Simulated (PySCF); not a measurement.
# C$_{4}$H$_{7}$FGeO$_{3}$S: NMR shielding calculation

System: C$_{4}$H$_{7}$FGeO$_{3}$S, SMILES CS[C@@]1(F)OC(=O)O[C@@H]1[GeH3].
Method: GIAO CAM-B3LYP/def2-SVP NMR shielding, non-relativistic, gas phase (PySCF 2.14.0).

The geometry comes from this level: GFN2-xTB. Figures and captions count atoms from 1; the log counts them from 0 in places.

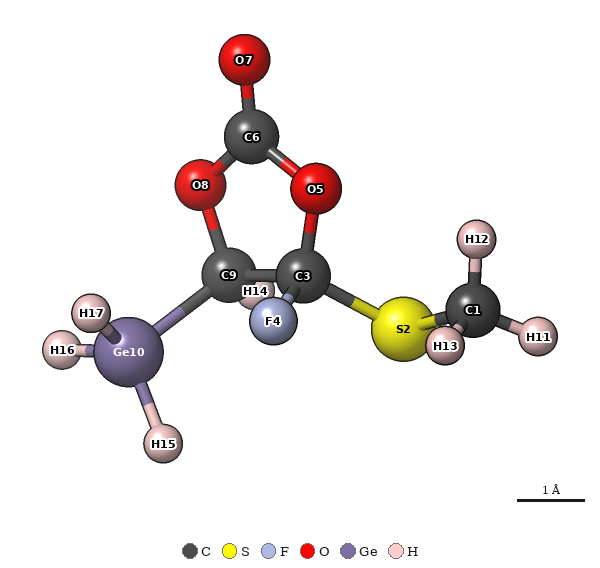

*The structure (ball-and-stick view, seen at a tilt; atoms are numbered from 1 in the order of the input). Sticks mark near contacts.*

Bond lengths as drawn: C–C 1.52 Å, C–F 1.40 Å, C–Ge 1.99 Å, C–H 1.08 to 1.09 Å, C–O 1.18 to 1.42 Å, C–S 1.81 Å and Ge–H 1.49 Å.

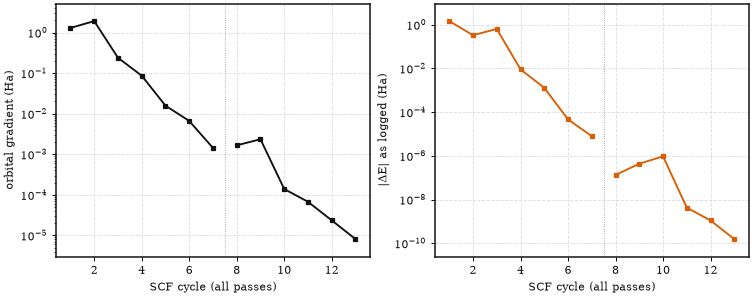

*Convergence of the self-consistent field: orbital gradient and size of the energy change against the SCF cycle. The dotted line marks the change from a coarse to the final integration grid.*

The first 7 cycles use a coarse grid, the final grid takes over at cycle 8, and the field converges after 13 cycles in all.

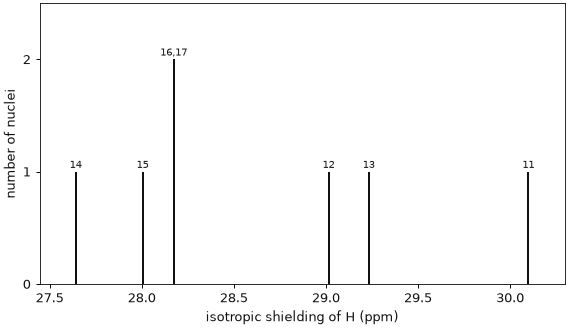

*Isotropic shieldings of the hydrogen nuclei in this fixed geometry, labelled by atom number; shielding grows to the right, so chemical shift grows to the left.*

The least shielded is H14 (27.6 ppm), the most shielded H11 (30.1 ppm).

The input and output of the run follow.

## Input
```
{"job": {"xc": "CAM-B3LYP", "basis": "def2-SVP", "kind": "nmr", "pop": false}, "charge": 0, "multiplicity": 1}
C      2.706335    -1.290118     0.092902
S      1.188459    -1.218827    -0.897845
C      0.265302    -0.025257     0.097095
F      0.062925    -0.574381     1.367678
O      0.932085     1.165078     0.260469
C      0.086747     2.213002    -0.010211
O      0.389736     3.344958     0.128588
O     -1.083023     1.759916    -0.445604
C     -1.085494     0.337707    -0.495796
Ge    -2.569508    -0.340674     0.647184
H      3.385289    -1.947102    -0.439969
H      3.120710    -0.289647     0.169274
H      2.471650    -1.696832     1.071902
H     -1.141840     0.027242    -1.542453
H     -2.418748    -1.816217     0.780772
H     -3.837161     0.012303    -0.053266
H     -2.480463     0.350879     1.959911
```

The first line tells a small driver script what to run in PySCF; the rest is the geometry in Å.

Command:
```bash
OMP_NUM_THREADS=1 python <driver script> task.json out
```

## Output
```
coarse grid: 72600 points
cycle   1  E = -2956.2259631666  dE =  1.464e+00  |g| = 1.296e+00  |ddm| = 4.504e+00
cycle   2  E = -2955.8953833021  dE =  3.306e-01  |g| = 1.915e+00  |ddm| = 2.349e+00
cycle   3  E = -2956.5335901220  dE = -6.382e-01  |g| = 2.393e-01  |ddm| = 1.496e+00
cycle   4  E = -2956.5426363184  dE = -9.046e-03  |g| = 8.638e-02  |ddm| = 2.216e-01
cycle   5  E = -2956.5439245599  dE = -1.288e-03  |g| = 1.580e-02  |ddm| = 6.552e-02
cycle   6  E = -2956.5439708676  dE = -4.631e-05  |g| = 6.635e-03  |ddm| = 1.952e-02
cycle   7  E = -2956.5439787977  dE = -7.930e-06  |g| = 1.436e-03  |ddm| = 6.486e-03
final grid: 152448 points
cycle   8  E = -2956.5439822060  dE = -1.330e-07  |g| = 1.665e-03  |ddm| = 3.153e-03
cycle   9  E = -2956.5439817723  dE =  4.336e-07  |g| = 2.347e-03  |ddm| = 2.899e-03
cycle  10  E = -2956.5439827183  dE = -9.460e-07  |g| = 1.396e-04  |ddm| = 1.676e-03
cycle  11  E = -2956.5439827226  dE = -4.261e-09  |g| = 6.754e-05  |ddm| = 1.584e-04
cycle  12  E = -2956.5439827237  dE = -1.097e-09  |g| = 2.360e-05  |ddm| = 1.027e-04
cycle  13  E = -2956.5439827239  dE = -1.542e-10  |g| = 8.143e-06  |ddm| = 4.081e-05
converged SCF energy = -2956.5439827239

GIAO shielding tensors (ppm)
atom      isotropic    diamagn.    paramagn.     s11        s22        s33       span
  0 C      180.739     245.585     -64.846    165.650    178.933    197.633     31.983
  1 S      503.007    1057.740    -554.732    281.222    451.227    776.573    495.351
  2 C       68.303     251.672    -183.369     42.916     67.134     94.860     51.944
  3 F      278.487     475.373    -196.886    181.197    295.657    358.608    177.411
  4 O      147.649     401.880    -254.231     53.278    168.751    220.919    167.640
  5 C       49.919     257.093    -207.174    -39.273     44.089    144.942    184.215
  6 O       51.274     390.390    -339.116   -102.721    -66.112    322.655    425.376
  7 O      204.579     397.717    -193.138     79.496    215.030    319.211    239.715
  8 C      118.904     252.810    -133.906     88.227    116.270    152.214     63.987
  9 Ge    1688.569    2752.311   -1063.741   1643.247   1696.714   1725.747     82.500
 10 H       30.099      28.375       1.724     24.994     26.618     38.686     13.692
 11 H       29.015      29.994      -0.980     22.898     28.536     35.610     12.711
 12 H       29.233      30.014      -0.781     23.281     28.262     36.155     12.874
 13 H       27.641      32.657      -5.015     24.901     27.681     30.343      5.442
 14 H       28.005      29.540      -1.535     20.537     24.282     39.196     18.659
 15 H       28.155      28.381      -0.226     21.357     22.667     40.441     19.084
 16 H       28.192      29.671      -1.478     21.126     24.410     39.041     17.914
```

## Key numbers

| quantity | value |
| --- | --- |
| outcome | converged |
| total energy | −2956.543983 hartree |
| HOMO | −8.66 eV |
| LUMO | 1.53 eV |
| dipole moment | 3.75 D |
| isotropic shielding, C | 49.9 to 180.7 ppm |
| isotropic shielding, S | 503.0 ppm |
| isotropic shielding, F | 278.5 ppm |
| isotropic shielding, O | 51.3 to 204.6 ppm |
| isotropic shielding, Ge | 1688.6 ppm |
| hardware | 1 CPU thread, shared host |
| wall time | 67 s |
| peak memory | 1.1 GiB |

## Remarks

Spin–orbit coupling is left out, which matters for the heavy atoms.

Hardware: one thread of Arm Neoverse V1. The machine was shared with other jobs.
